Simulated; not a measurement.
# Pb3Au: one candidate structure, part 2 of 2

Aim: relax Pb3Au from this start, Li3N type (P6/mmm, No. 191), and see where it ends.

DFT PBE, scalar-relativistic, plane waves, PAW. Earlier steps stand in the parts before.

**4. Relaxing cell and atoms (candidate A)**

Contents of input.yaml:

```yaml
crystal:
  lattice:
    - [5.5291508604, 0.0, 0.0]
    - [-2.7645754302, 4.7883851064, 0.0]
    - [0.0, 0.0, 5.515938477]
  atoms:
    - { symbol: Pb, position: [0.0, 0.0, 0.5] }
    - { symbol: Pb, position: [0.3333333333, 0.6666666667, 0.0] }
    - { symbol: Pb, position: [0.6666666667, 0.3333333333, 0.0] }
    - { symbol: Au, position: [0.0, 0.0, 0.0] }
basis:
  ecutwfc: 420
kpoints:
  mp_grid: { grid: [12, 12, 8] }
hamiltonian:
  xc: pbe
scf:
  occupations: { method: gaussian, width: 0.1 }
output:
  forces: true
  stress: true
  eigenvalues: true
relax:
  adjacent_minimum: "off"
  f_tol: 0.01
  max_steps: 80
  cell: { stress_tol: 0.05 }
```

Command:

```
dft run input.yaml --threads 1 --pin off --max-ram 2560MiB --backend cpu --events-out ev --progress --plain --runs-dir out
```

Standard output, shortened:

```text
Warning: RAYON_NUM_THREADS=1 ignored (pool sized by the plan → 1); use --threads N
[...]
Pseudopotentials: kind: paw
Pseudopotential: Pb, paw, valence charge 14, recommended cutoff 420 eV (normal), Pb.paw
Pseudopotential: Au, paw, valence charge 19, recommended cutoff 420 eV (normal), Au.paw
Functional definition: PBE
[...]
Crystal: 4 atoms, lattice volume = 146.038 Å³
Basis set: ecut = 420 eV, 2851 PW (Γ), exchange–correlation on 80×80×80 points (8 copies of the dense FFT grid, shifted against one another)
Bands: 37, of which v1, the nominal top of the filled ones, is band 31 counted from 1 (30 counted from 0)
Symmetry: 24 space group operations
Space group: P6/mmm (ITA 191), of the structure as read, at distance tolerance 5.3e-5 Å
k-points: 95 of 1152
[...]
SCF iter   1: F=—  HF=-48867.405419 eV  |F-HF|=—  |Δ(HF+E_count)|=         —  Δρ=2.03e-3  dr2=1.23e-2  ethr=1.77e-3  ⟨swp⟩=8.2  Hψ=15596  notcnv=0
[...]
        0.046468       0.000000      -0.000000
        0.000000       0.046468      -0.000000
       -0.000000      -0.000000       0.025203
  P = ⅓ Tr σ = 0.0394 GPa (0.394 kbar)
--- Band table (eV; the first three rows and the last of 95) ---
[...]
--- Relaxed structure (3 steps of the walk, 3 accepted, 1 SCFs on fresh bases) ---
  F+E_penalty+E_count = -48867.40845227 eV   max|allowed force component| = 4.626e-17 eV/Å   (the final SCF, on the basis selected at the relaxed cell)
  cell:  # Å, volume = 146.6036 Å³
    - [5.509796342528536, 3.505032419918749e-33, -7.606626891605224e-19]
    - [-2.754898171264268, 4.771623602308297, 3.803313445802593e-19]
    - [-7.588450199897194e-19, -2.1517888260488902e-33, 5.576257155334769]
  atoms:
    - { symbol: Pb, position: [-2.407412430484045e-35, 2.1576818595793963e-35, 0.5] }
    - { symbol: Pb, position: [0.3333333333333333, 0.6666666666666667, 3.6468288286095356e-34] }
    - { symbol: Pb, position: [0.6666666666666666, 0.3333333333333333, -3.7314892672502695e-34] }
    - { symbol: Au, position: [8.535148747005263e-37, 2.4928557406791026e-35, 2.897817305224548e-70] }
```

Run time: 1.7 min. Hardware: 1 thread of Arm Neoverse V2, shared host; peak memory 0.65 GiB.

Step by step:

| step | E - E(step 1) (eV/cell) | largest force component (eV/Å) | pressure (GPa) | volume (Å³) |
| --- | --- | --- | --- | --- |
| 1 | 0.0000 | 0.0000 | 0.15 | 146.04 |
| 2 | -0.0023 | 0.0000 | -0.01 | 146.76 |
| 3 | -0.0029 | 0.0000 | 0.04 | 146.60 |
| 4 | -0.0030 | 0.0000 | 0.04 | 146.60 |

Step 1 is the start. Step 4 repeats the geometry before it on a plane-wave basis chosen anew for that cell, so its energy need not be comparable with the rows above.

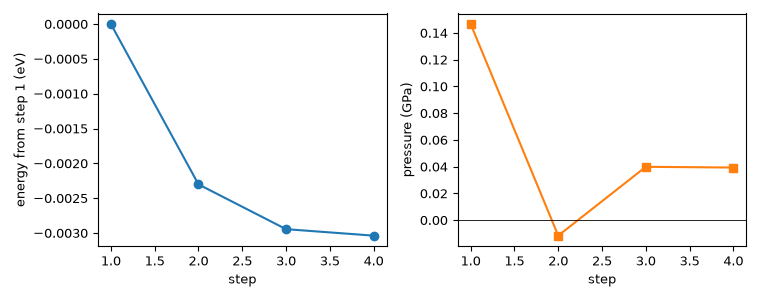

Energy and pressure along the relaxation.

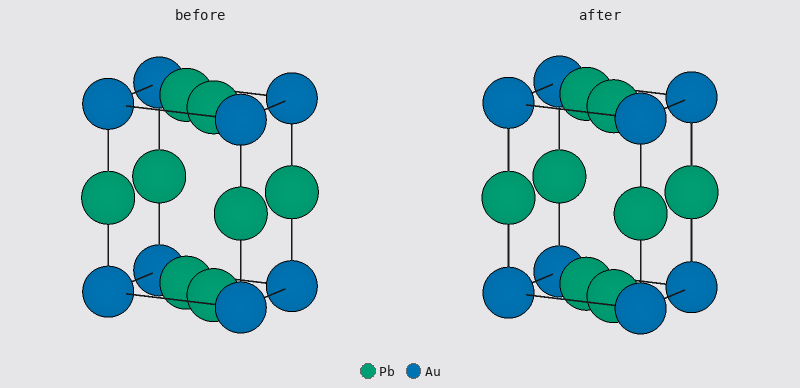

The structure before (left) and after (right) the relaxation, drawn at the same scale. The change is too small to see at this scale.

|  | before | after | change |
| --- | --- | --- | --- |
| a (Å) | 5.529 | 5.510 | -0.4 % |
| b (Å) | 5.529 | 5.510 | -0.4 % |
| c (Å) | 5.516 | 5.576 | +1.1 % |
| volume (Å³/atom) | 36.51 | 36.65 | +0.4 % |
| shortest distance (Å) | 2.758 | 2.788 | +1.1 % |
| space group (0.01 Å) | P6/mmm | P6/mmm | same |

Forces and stress were held to the start's 24 operations: a distortion of lower symmetry was not tested.

**5. A further run, with the input changed**

Contents of input.yaml:

```yaml
crystal:
  lattice:
    - [5.5097963425, 0.0, 0.0]
    - [-2.7548981713, 4.7716236023, 0.0]
    - [0.0, 0.0, 5.5762571553]
  atoms:
    - { symbol: Pb, position: [0.0, 0.0, 0.5] }
    - { symbol: Pb, position: [0.3333333333, 0.6666666667, 0.0] }
    - { symbol: Pb, position: [0.6666666667, 0.3333333333, 0.0] }
    - { symbol: Au, position: [0.0, 0.0, 0.0] }
basis:
  ecutwfc: 420
kpoints:
  mp_grid: { grid: [12, 12, 8] }
hamiltonian:
  xc: pbe
scf:
  occupations: { method: gaussian, width: 0.1 }
  max_iter: 80
output:
  forces: true
  eigenvalues: true
  stress: true
total_charge: 4
```

Command:

```
dft run input.yaml --threads 1 --pin off --max-ram 2560MiB --backend cpu --events-out ev --progress --plain --runs-dir out
```

Standard output, shortened:

```text
Warning: RAYON_NUM_THREADS=1 ignored (pool sized by the plan → 1); use --threads N
[...]
[... 4 set-up lines as earlier in the session ...]
[...]
Crystal: 4 atoms, lattice volume = 146.604 Å³
Basis set: ecut = 420 eV, 2833 PW (Γ), exchange–correlation on 80×80×80 points (8 copies of the dense FFT grid, shifted against one another)
Bands: 35, of which v1, the nominal top of the filled ones, is band 29 counted from 1 (28 counted from 0)
[... 2 set-up lines as earlier in the session ...]
k-points: 95 of 1152
[...]
SCF iter   1: F=—  HF=-48924.204372 eV  |F-HF|=—  |Δ(HF+E_count)|=         —  Δρ=1.77e-1  dr2=6.32e1  ethr=1.77e-3  ⟨swp⟩=9.2  Hψ=17322  notcnv=0
[...]
SCF iter  11: F=-48898.567698 eV  HF=-48898.567698 eV  |F-HF|=3.27e-10  |Δ(HF+E_count)|=   1.64e-9  Δρ=1.02e-6  dr2=2.18e-9  ethr=1.75e-10  ⟨swp⟩=12.5  Hψ=19114  notcnv=0
[...]
SCF converged after 11 iterations
Free energy (F): -48898.567698 eV
[...]
E sigma→0 (E₀):  -48898.565191 eV
Entropy (-TS):   -0.005013 eV (-1.253 meV/atom)
Fermi energy:    7.296705 eV
[...]
--- Forces (eV/Å), atoms counted from 1 ---
  atom   1  Pb     0.00000000    -0.00000000     0.00000000
  atom   2  Pb     0.00000000     0.00000000     0.00000000
  atom   3  Pb    -0.00000000    -0.00000000     0.00000000
  atom   4  Au     0.00000000     0.00000000     0.00000000
[...]
--- Stress (GPa, compression-positive) ---
        4.567975      -0.000000       0.000000
        0.000000       4.567975       0.000000
        0.000000       0.000000       4.765923
  P = ⅓ Tr σ = 4.6340 GPa (46.340 kbar)
--- Band table (eV; the first three rows and the last of 95) ---
[...]
```

It took 35 s on 1 thread of Arm Neoverse V2, shared host; peak memory 0.6 GiB.

**6. A look at that input**

The program finished normally. That alone doesn't make the input a sound one.

Look at the input: total_charge is 4. The net charge is not the one intended, so the run treats another number of electrons.

To undo it: delete total_charge (the default then holds).

| run | ending | energy change | pressure (GPa) | gap (eV) | force (eV/Å) | cycles | time |
| --- | --- | --- | --- | --- | --- | --- | --- |
| step 4 | converged | - | 0.0 | 0.00 | 0.00 | - | 1.7 min |
| altered | converged | not comparable | 4.6 | 0.00 | 0.00 | 11 | 35 s |

After a change of charge the difference of the totals has no physical meaning; the pressure goes from 0.0 to 4.6 GPa. A charged periodic cell is neutralised by a uniform background, so its energy and pressure also depend on the cell's size.

**7. What came out**

What follows sums up all 2 parts.

Formation energies count from the elements, computed with the same settings in runs not shown here.

Rows marked E are candidates relaxed earlier by the same steps.

| candidate | start | space group at the end | atoms | volume (Å³/atom) | energy above the lowest (meV/atom) | gap on the mesh (eV) | formation energy (eV/atom) |
| --- | --- | --- | --- | --- | --- | --- | --- |
| E1 | A15 type (Pm-3n, No. 223) | Pm-3n | 8 | 28.55 | 0.0 | 0.00 | +0.072 |
| A | Li3N type (P6/mmm, No. 191) | P6/mmm | 4 | 36.65 | 219.2 | 0.00 | +0.291 |

**Reading.** The lowest is E1, in Pm-3n; A follows 219 meV/atom higher. The ranking holds among these candidates alone. The lowest formation energy here, +0.07 eV/atom, is positive, so the elements lie lower than the structures tried; another structure of the compound can lie lower. Spin-orbit coupling is left out for Au, Pb.
